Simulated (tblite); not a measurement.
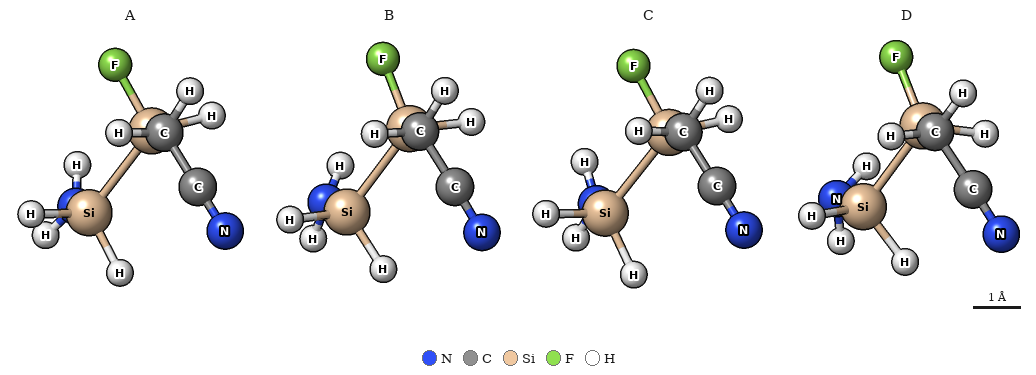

4 geometries from one relaxation of C2H7FN2Si2, in shuffled order. Style: ball-and-stick. Shown from a free direction.

Theory: GFN2-xTB geometry optimisation, gas phase (tblite 0.8.0). 

Question: Put them in the order of the run, from the start to the converged end.

Answer: D, B, A, C. They are steps 0, 14, 34, 77, at +15.3 kcal/mol, +2.13 kcal/mol, +0.54 kcal/mol relative to the last. An H atom moves most after the best rigid fit: 0.50 Å. Largest moves by element: H 0.50 Å, N 0.44 Å, F 0.36 Å, C 0.24 Å, Si 0.19 Å. Near-neighbour distances that change, for instance: Si–Si 2.223 → 2.303 Å, C–C 1.499 → 1.425 Å, N–Si 1.791 → 1.721 Å, C–Si 1.858 → 1.924 Å. Bond angles that change, for instance: Si–Si–H 109.2° → 122.9°, C–Si–F 114.4° → 101.1°, Si–N–H 107.0° → 120.0°. Over 77 geometry steps the energy falls by 15.3 kcal/mol.

The GFN2-xTB geometry optimisation behind this (14 atoms in its input) took 0.89 s of wall time on one thread of Arm Neoverse N1, with a peak memory of 0.18 GiB. The host was shared with other jobs.
